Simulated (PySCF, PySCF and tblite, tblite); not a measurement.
# C₆H₉NOS: telling isomers apart by computed NMR, part 2 of 4

PySCF and tblite. Atoms count from 0. The steps go on from the part before.

### 6 GFN2-xTB relaxation, isomer B, conformer 1

Job settings and geometry (Å):

```
{"job": {"xc": "GFN2-xTB", "basis": "xTB", "kind": "relax"}, "charge": 0, "multiplicity": 1}
N     -2.735900    -0.394700     1.460100
C     -2.024900    -0.321900     0.548000
C     -1.054700    -0.238500    -0.559800
C     -0.453800     1.178800    -0.652900
C      0.495900     1.497200     0.509600
S      1.930800     0.390100     0.523000
O      2.544900     0.403800    -0.849000
C      0.983800    -1.137900     0.700500
C      0.007700    -1.337500    -0.459100
H     -1.634500    -0.407000    -1.483700
H     -1.257500     1.919300    -0.661500
H      0.075200     1.266800    -1.597800
H      0.876100     2.518800     0.395500
H      0.004700     1.440600     1.473000
H      0.464100    -1.116900     1.666200
H      1.694300    -1.966400     0.727100
H      0.561000    -1.371200    -1.402000
H     -0.485900    -2.317000    -0.348900
```

Standard output:

```text
step      E/eV     max force
  0    -751.59736    2.227
  1    -751.64350    4.886
  2    -751.67395    2.367
  3    -751.72564    0.774
  4    -751.73458    0.355
  5    -751.73910    0.311
  6    -751.74566    0.242
  7    -751.74815    0.156
  8    -751.75040    0.109
  9    -751.75251    0.163
 10    -751.75526    0.217
 11    -751.75821    0.207
 12    -751.76118    0.142
 13    -751.76425    0.140
 14    -751.76788    0.150
 15    -751.77167    0.217
 16    -751.77475    0.200
 17    -751.77690    0.117
 18    -751.77840    0.078
 19    -751.77952    0.077
 20    -751.78020    0.066
 21    -751.78057    0.048
 22    -751.78085    0.039
 23    -751.78085    0.039
 24    -751.78100    0.042
 25    -751.78112    0.216
 26    -751.78135    0.097
 27    -751.78149    0.067
 28    -751.78174    0.036
 29    -751.78201    0.047
 30    -751.78223    0.049
 31    -751.78246    0.037
 32    -751.78266    0.033
 33    -751.78283    0.030
 34    -751.78297    0.035
 35    -751.78310    0.029
 36    -751.78322    0.022
 37    -751.78330    0.022
 38    -751.78336    0.022
 39    -751.78343    0.026
 40    -751.78350    0.022
 41    -751.78357    0.021
 42    -751.78363    0.022
 43    -751.78369    0.021
 44    -751.78377    0.023
 45    -751.78385    0.020
 46    -751.78391    0.017
 47    -751.78396    0.016
 48    -751.78399    0.015
 49    -751.78403    0.018
 50    -751.78407    0.017
 51    -751.78411    0.014
 52    -751.78413    0.016
 53    -751.78415    0.009
 54    -751.78416    0.006
 55    -751.78416    0.005
 56    -751.78417    0.006
 57    -751.78418    0.006
 58    -751.78418    0.005
 59    -751.78418    0.005
 60    -751.78419    0.005
 61    -751.78419    0.005
 62    -751.78419    0.004
 63    -751.78420    0.003
```

Gain 0.187 eV; displacement 0.10 Å root mean square.

**GFN2-xTB relaxation, isomer B, conformer 2**

Job settings and geometry (Å):

```
{"job": {"xc": "GFN2-xTB", "basis": "xTB", "kind": "relax"}, "charge": 0, "multiplicity": 1}
N      3.165400    -1.904100    -0.418800
C      2.213400    -1.285600    -0.126200
C      1.032800    -0.516500     0.267700
C      0.984000     0.814500    -0.529800
C     -0.216800     1.662500    -0.142800
S     -1.772800     0.843000    -0.621400
O     -2.888700     1.639600    -0.021400
C     -1.501500    -0.605900     0.443500
C     -0.237500    -1.356900     0.039700
H      1.094100    -0.279200     1.339000
H      0.978500     0.602000    -1.602600
H      1.896200     1.375000    -0.316600
H     -0.243000     1.880500     0.933300
H     -0.175100     2.616500    -0.689800
H     -2.384100    -1.250300     0.319300
H     -1.470600    -0.285400     1.496600
H     -0.174900    -2.273700     0.632000
H     -0.308000    -1.669900    -1.013300
```

Standard output:

```text
step      E/eV     max force
  0    -751.54856    3.598
  1    -751.33664   11.312
  2    -751.65393    1.272
  3    -751.66786    0.577
  4    -751.67613    0.336
  5    -751.68351    0.395
  6    -751.68711    0.236
  7    -751.69004    0.149
  8    -751.69163    0.133
  9    -751.69277    0.108
 10    -751.69351    0.069
 11    -751.69405    0.056
 12    -751.69446    0.077
 13    -751.69490    0.071
 14    -751.69540    0.053
 15    -751.69584    0.043
 16    -751.69609    0.034
 17    -751.69609    0.034
 18    -751.69616    0.080
 19    -751.69639    0.026
 20    -751.69648    0.023
 21    -751.69663    0.021
 22    -751.69671    0.022
 23    -751.69680    0.019
 24    -751.69685    0.019
 25    -751.69691    0.017
 26    -751.69698    0.023
 27    -751.69706    0.023
 28    -751.69715    0.021
 29    -751.69722    0.023
 30    -751.69729    0.019
 31    -751.69734    0.018
 32    -751.69740    0.016
 33    -751.69745    0.014
 34    -751.69748    0.011
 35    -751.69750    0.010
 36    -751.69752    0.010
 37    -751.69754    0.012
 38    -751.69756    0.009
 39    -751.69757    0.010
 40    -751.69759    0.010
 41    -751.69762    0.015
 42    -751.69765    0.019
 43    -751.69768    0.015
 44    -751.69770    0.011
 45    -751.69772    0.007
 46    -751.69773    0.007
 47    -751.69773    0.005
 48    -751.69774    0.008
 49    -751.69774    0.008
 50    -751.69775    0.006
 51    -751.69776    0.005
 52    -751.69776    0.005
 53    -751.69777    0.006
 54    -751.69777    0.007
 55    -751.69778    0.008
 56    -751.69779    0.006
 57    -751.69780    0.008
 58    -751.69780    0.007
 59    -751.69781    0.005
 60    -751.69781    0.005
 61    -751.69781    0.005
 62    -751.69782    0.004
 63    -751.69782    0.004
 64    -751.69782    0.003
```

Relaxing gained 0.149 eV and moved the atoms by 0.05 Å on average (rms).

### 7 Shieldings, isomer B, conformer 1: PBE0/pcSseg-1 in acetonitrile

Job settings and geometry (Å):

```
{"job": {"xc": "PBE0", "basis": "pcSseg-1", "solvent": "acetonitrile", "kind": "nmr", "pop": false}, "charge": 0, "multiplicity": 1}
N     -2.557669    -0.351573     1.551704
C     -1.907542    -0.302523     0.612362
C     -1.060609    -0.234609    -0.556359
C     -0.435180     1.164261    -0.676021
C      0.441546     1.499345     0.513212
S      1.932844     0.391881     0.515849
O      2.404192     0.375117    -0.870613
C      0.926958    -1.157544     0.710466
C      0.019763    -1.325863    -0.491150
H     -1.694508    -0.415444    -1.433436
H     -1.223644     1.913719    -0.782726
H      0.188489     1.190024    -1.574274
H      0.817674     2.519152     0.441169
H     -0.065274     1.365805     1.466699
H      0.380856    -1.075950     1.647996
H      1.639323    -1.979138     0.775038
H      0.635821    -1.258637    -1.392512
H     -0.451799    -2.311705    -0.469061
```

Standard output:

```text
coarse grid: 15872 points
cycle   1  E = -761.3416635325  dE =  1.542e+00  |g| = 9.015e-01  |ddm| = 4.049e+00
cycle   2  E = -760.8918736577  dE =  4.498e-01  |g| = 1.742e+00  |ddm| = 2.809e+00
cycle   3  E = -761.4905580455  dE = -5.987e-01  |g| = 1.778e-01  |ddm| = 2.192e+00
cycle   4  E = -761.4967589807  dE = -6.201e-03  |g| = 8.011e-02  |ddm| = 2.230e-01
cycle   5  E = -761.4982681412  dE = -1.509e-03  |g| = 1.728e-02  |ddm| = 8.416e-02
cycle   6  E = -761.4983091504  dE = -4.101e-05  |g| = 1.038e-02  |ddm| = 2.018e-02
cycle   7  E = -761.4983306712  dE = -2.152e-05  |g| = 1.498e-03  |ddm| = 7.704e-03
cycle   8  E = -761.4983311718  dE = -5.006e-07  |g| = 2.962e-04  |ddm| = 1.572e-03
final grid: 149544 points
cycle   9  E = -761.5659886908  dE = -5.359e-05  |g| = 1.071e-02  |ddm| = 4.386e-02
cycle  10  E = -761.5659565529  dE =  3.214e-05  |g| = 1.625e-02  |ddm| = 2.671e-02
cycle  11  E = -761.5660144494  dE = -5.790e-05  |g| = 2.374e-03  |ddm| = 1.729e-02
cycle  12  E = -761.5660154843  dE = -1.035e-06  |g| = 4.073e-04  |ddm| = 2.224e-03
cycle  13  E = -761.5660155129  dE = -2.854e-08  |g| = 1.761e-04  |ddm| = 3.990e-04
cycle  14  E = -761.5660155179  dE = -5.074e-09  |g| = 9.631e-05  |ddm| = 1.685e-04
cycle  15  E = -761.5660155198  dE = -1.898e-09  |g| = 1.342e-05  |ddm| = 7.938e-05
cycle  16  E = -761.5660155199  dE = -4.115e-11  |g| = 2.564e-06  |ddm| = 1.536e-05
converged SCF energy = -761.5660155199

GIAO shielding tensors (ppm)
atom      isotropic    diamagn.    paramagn.     s11        s22        s33       span
  0 N      -13.608     342.638    -356.246   -178.679   -163.937    301.792    480.471
  1 C       55.745     261.729    -205.985    -66.727    -57.484    291.444    358.170
  2 C      159.911     249.568     -89.657    148.961    156.034    174.740     25.779
  3 C      166.606     247.310     -80.704    149.276    158.848    191.695     42.419
  4 C      136.406     253.837    -117.431    111.676    131.602    165.939     54.263
  5 S      234.553    1052.255    -817.702     65.919    145.821    491.918    425.999
  6 O      324.772     401.602     -76.830    122.896    338.373    513.047    390.150
  7 C      136.412     253.832    -117.420    111.684    131.602    165.951     54.267
  8 C      166.613     247.312     -80.699    149.286    158.856    191.696     42.410
  9 H       28.560      28.705      -0.144     24.370     25.826     35.485     11.114
 10 H       29.620      29.377       0.243     24.083     27.086     37.691     13.608
 11 H       28.721      30.572      -1.851     24.583     27.976     33.606      9.023
 12 H       28.773      29.510      -0.736     24.165     26.890     35.265     11.099
 13 H       28.936      31.640      -2.703     25.055     28.729     33.024      7.970
 14 H       28.937      31.639      -2.702     25.055     28.729     33.025      7.970
 15 H       28.774      29.510      -0.736     24.165     26.890     35.266     11.100
 16 H       28.722      30.573      -1.851     24.584     27.975     33.606      9.022
 17 H       29.620      29.378       0.241     24.082     27.086     37.691     13.609
```

Wall time 32 s (1 thread of INTEL XEON PLATINUM 8581C at 2.10GHz, shared host); peak memory 1.1 GiB.

In short: HOMO -6.89 eV, LUMO 0.68 eV; dipole 0.90 D.

### 8 Shieldings, isomer B, conformer 2: PBE0/pcSseg-1 in acetonitrile

Job settings and geometry (Å):

```
{"job": {"xc": "PBE0", "basis": "pcSseg-1", "solvent": "acetonitrile", "kind": "nmr", "pop": false}, "charge": 0, "multiplicity": 1}
N      3.120522    -1.866268    -0.362942
C      2.192705    -1.264854    -0.074919
C      1.013950    -0.504293     0.274960
C      0.986026     0.800086    -0.535367
C     -0.192820     1.668802    -0.143931
S     -1.782691     0.847086    -0.637785
O     -2.844501     1.617259     0.004570
C     -1.497394    -0.628017     0.453076
C     -0.238973    -1.356617     0.025084
H      1.081795    -0.264924     1.344376
H      0.923117     0.562250    -1.600374
H      1.919486     1.345844    -0.371807
H     -0.238048     1.862601     0.927174
H     -0.169701     2.621817    -0.671268
H     -2.375734    -1.262261     0.338322
H     -1.452242    -0.275618     1.482993
H     -0.149782    -2.297729     0.574972
H     -0.304473    -1.598846    -1.038792
```

Standard output:

```text
coarse grid: 15872 points
cycle   1  E = -761.3379873052  dE =  1.531e+00  |g| = 9.078e-01  |ddm| = 4.092e+00
cycle   2  E = -760.8895471855  dE =  4.484e-01  |g| = 1.744e+00  |ddm| = 3.017e+00
cycle   3  E = -761.4885051908  dE = -5.990e-01  |g| = 1.789e-01  |ddm| = 2.340e+00
cycle   4  E = -761.4949571951  dE = -6.452e-03  |g| = 7.772e-02  |ddm| = 2.259e-01
cycle   5  E = -761.4964189283  dE = -1.462e-03  |g| = 1.277e-02  |ddm| = 8.295e-02
cycle   6  E = -761.4964518336  dE = -3.291e-05  |g| = 4.965e-03  |ddm| = 1.611e-02
cycle   7  E = -761.4964553728  dE = -3.539e-06  |g| = 2.603e-03  |ddm| = 5.183e-03
final grid: 149544 points
cycle   8  E = -761.5636729727  dE = -3.413e-05  |g| = 1.342e-02  |ddm| = 4.014e-02
cycle   9  E = -761.5636029256  dE =  7.005e-05  |g| = 2.287e-02  |ddm| = 3.450e-02
cycle  10  E = -761.5637110265  dE = -1.081e-04  |g| = 2.416e-03  |ddm| = 2.239e-02
cycle  11  E = -761.5637122258  dE = -1.199e-06  |g| = 4.629e-04  |ddm| = 2.095e-03
cycle  12  E = -761.5637122618  dE = -3.591e-08  |g| = 2.605e-04  |ddm| = 6.262e-04
cycle  13  E = -761.5637122745  dE = -1.277e-08  |g| = 7.108e-05  |ddm| = 2.310e-04
cycle  14  E = -761.5637122756  dE = -1.025e-09  |g| = 1.155e-05  |ddm| = 6.342e-05
cycle  15  E = -761.5637122756  dE = -2.956e-11  |g| = 2.188e-06  |ddm| = 1.531e-05
converged SCF energy = -761.5637122756

GIAO shielding tensors (ppm)
atom      isotropic    diamagn.    paramagn.     s11        s22        s33       span
  0 N       -8.554     342.534    -351.088   -162.787   -158.526    295.651    458.438
  1 C       55.134     258.717    -203.583    -69.272    -60.910    295.583    364.855
  2 C      158.878     247.959     -89.081    151.954    155.817    168.864     16.910
  3 C      156.655     247.873     -91.218    143.377    151.856    174.733     31.356
  4 C      125.659     251.644    -125.986     92.461    123.685    160.830     68.369
  5 S      183.435    1051.646    -868.211     13.191     60.054    477.061    463.869
  6 O      293.198     395.831    -102.632    115.959    319.386    444.250    328.291
  7 C      125.637     251.636    -125.999     92.442    123.657    160.811     68.368
  8 C      156.648     247.876     -91.228    143.380    151.852    174.711     31.330
  9 H       28.965      29.447      -0.482     24.809     28.389     33.698      8.889
 10 H       29.822      29.949      -0.127     26.202     29.040     34.224      8.022
 11 H       29.239      29.082       0.157     23.544     28.189     35.983     12.439
 12 H       28.923      30.666      -1.744     26.256     27.767     32.746      6.490
 13 H       28.159      29.172      -1.012     24.537     26.930     33.011      8.475
 14 H       28.158      29.169      -1.011     24.535     26.929     33.009      8.474
 15 H       28.923      30.665      -1.742     26.256     27.767     32.746      6.490
 16 H       29.239      29.082       0.157     23.544     28.190     35.983     12.439
 17 H       29.822      29.949      -0.127     26.203     29.040     34.222      8.019
```

Run time: 31 s. Hardware: 1 thread of INTEL XEON PLATINUM 8581C at 2.10GHz, shared host; peak memory 1.1 GiB.

In short: HOMO -6.85 eV, LUMO 0.68 eV; dipole 1.06 D.

### 9 Averages, isomer B: properties at PBE0/pcSseg-1 in acetonitrile

Job settings and geometry (Å):

```
{"job": {"study": "conf", "smiles": "N#C[C@H]1CC[S@](=O)CC1", "search": {"seed": 5596, "n_embed": 60, "ff_keep": 14, "window": 2.5, "nmax": 4, "temps": [250, 298.15, 350], "t_ref": 298.15, "order": 0.001}, "level": {"nmr": {"xc": "PBE0", "basis": "pcSseg-1", "solvent": "acetonitrile"}}, "kind": "conf"}, "charge": 0, "multiplicity": 1}
N     -2.557669    -0.351573     1.551704
C     -1.907542    -0.302523     0.612362
C     -1.060609    -0.234609    -0.556359
C     -0.435180     1.164261    -0.676021
C      0.441546     1.499345     0.513212
S      1.932844     0.391881     0.515849
O      2.404192     0.375117    -0.870613
C      0.926958    -1.157544     0.710466
C      0.019763    -1.325863    -0.491150
H     -1.694508    -0.415444    -1.433436
H     -1.223644     1.913719    -0.782726
H      0.188489     1.190024    -1.574274
H      0.817674     2.519152     0.441169
H     -0.065274     1.365805     1.466699
H      0.380856    -1.075950     1.647996
H      1.639323    -1.979138     0.775038
H      0.635821    -1.258637    -1.392512
H     -0.451799    -2.311705    -0.469061
```

Standard output:

```text
conformer  sym    E(xTB)   E(DFT)   G(298.15 K)  weight  dipole/D
    1     Cs      0.000    0.000    0.000   0.9559    0.898
    2     Cs      1.992    2.209    1.822   0.0441    1.063

mean shielding (ppm) by class
class atoms           250 K   298.15 K      350 K
  0 N  0            -13.493    -13.385    -13.241
  1 C  1             55.731     55.718       55.7
  2 C  2            159.888    159.866    159.836
  3 C  3,8          166.382     166.17    165.887
  4 C  4,7          136.164    135.934    135.628
  5 S  5            233.387    232.297    230.842
  6 O  6            324.052    323.379     322.48
  7 H  9             28.569     28.578      28.59
  8 H  10,17         29.625     29.629     29.635
  9 H  11,16         28.733     28.744     28.759
 10 H  12,15         28.777      28.78     28.784
 11 H  13,14         28.919     28.902      28.88
```

The search (ETKDG and KDG, MMFF94s, GFN2-xTB) embedded 60 structures, kept 4 distinct ones after the force field and 2 after xTB; 2 were carried on (window 2.5 kcal/mol at the search's own energies). Energies: PBE0/pcSseg-1 in acetonitrile with D3(BJ).

The conformers at 298 K:

```csv
no.,group,mirror pair,ΔE xTB,ΔE DFT,ΔG,weight (%),μ (D),"A, B, C (GHz)"
1,Cs,no,0.00,0.00,0.00,95.6,0.90,"2.68, 1.08, 1.01"
2,Cs,no,1.99,2.21,1.82,4.4,1.06,"3.82, 0.81, 0.71"
```

Energies in kcal/mol. ΔG holds xTB vibrations and rotation, symmetry numbers and mirror pairs.

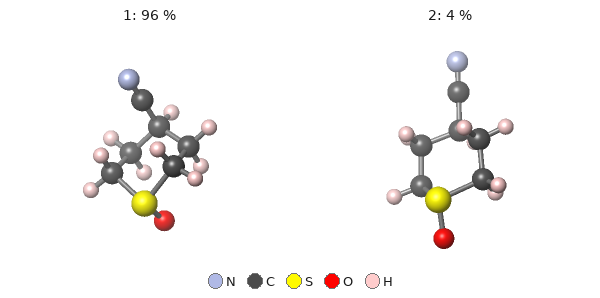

The conformers with their weights.

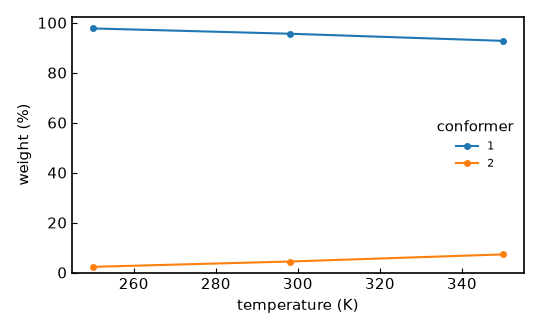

Weights against temperature.

How the weights hang on the way they are made:

```csv
scheme,1,2,mean μ (D)
DFT free energy,96,4,0.91
"DFT energy, symmetry counted",98,2,0.90
DFT energy alone,98,2,0.90
"xTB energy, symmetry counted",97,3,0.90
xTB free energy,94,6,0.91
lowest conformer only,100,0,0.90
equal weights,50,50,0.98
```

Shifts against references run at the same level (¹⁵N NH3 270.6, ¹H TMS 31.69, ¹³C TMS 187.9, ¹⁷O H2O 344.2 ppm of shielding), by class of atoms, at 298 K:

```csv
atoms,environment,no. 1,no. 2,average
C1,nitrile carbon,132.1,132.7,132.1
"C4, C7",sp3 CH2 bonded to S,51.5,62.2,51.9
C2,sp3 CH α to a nitrile,28.0,29.0,28.0
"C3, C8",sp3 CH2 in a ring,21.3,31.2,21.7
H9,hydrogen on an sp3 CH α to a nitrile,3.13,2.73,3.11
"H11, H16",hydrogen on an sp3 CH2 in a ring,2.97,2.45,2.95
"H12, H15",hydrogen on an sp3 CH2 bonded to S,2.92,2.77,2.91
"H13, H14",hydrogen on an sp3 CH2 bonded to S,2.75,3.53,2.79
"H10, H17",hydrogen on an sp3 CH2 in a ring,2.07,1.87,2.06
N0,nitrile nitrogen,284.2,279.1,283.9
S5,sulfoxide sulfur,235 (σ),183 (σ),232 (σ)
O6,S=O oxygen,19.4,51.0,20.8
```

Effective distances for nuclear Overhauser effects, ⟨r⁻⁶⟩^(−1/6) as a mean over all pairs of two classes, so longer than the nearest pair where a class holds remote atoms (Å): H10···H11 1.99; H12···H13 1.99; H9···H10 2.48; H9···H11 2.48; H10···H12 2.76; H11···H12 2.78; H10···H13 2.88; H11···H13 3.27.

(Continued in part 3 of 4.)

Hardware for the timed runs behind this: one thread of Intel Xeon Platinum 8581C. The machines were shared with other jobs.
